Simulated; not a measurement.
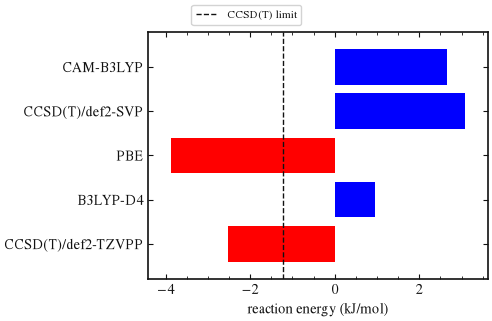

Electronic reaction energy of BSiH₅O (BO[SiH3]) + CH₆FGeN ([CH3][GeH]([NH2])[F]) → CH₇BFGeN (B[NH][GeH]([CH3])[F]) + SiH₄O (O[SiH3]) (SMILES in brackets) at several levels (functionals in def2-TZVPP unless a basis is named), isolated molecules at PBE0-D4 triple-zeta geometries, minima by their frequencies, no zero-point or thermal terms. The line is frozen-core CCSD(T) at the basis limit (MP2 extrapolated from triple and quadruple zeta, plus CCSD(T) less MP2 in a smaller set). No dispersion term is added to CAM-B3LYP and PBE. The distance of CCSD(T)/def2-SVP and CCSD(T)/def2-TZVPP to the limit includes basis error.

Q: What range do the values span, the line included?

A: From −3.9 kJ/mol (PBE) to 3.1 kJ/mol (CCSD(T)/def2-SVP).

Q: Give the values.

A:
```
             level  kJ/mol  less CCSD(T) limit
         CAM-B3LYP     2.7                 3.9
  CCSD(T)/def2-SVP     3.1                 4.3
               PBE    −3.9                −2.6
          B3LYP-D4     0.9                 2.2
CCSD(T)/def2-TZVPP    −2.5                −1.3
     CCSD(T) limit    −1.2                 0.0
```

Caveats: no scalar relativity up to krypton; outer-core shells are correlated without core-valence functions, which makes the correlated values less sure; one conformer of each flexible molecule.
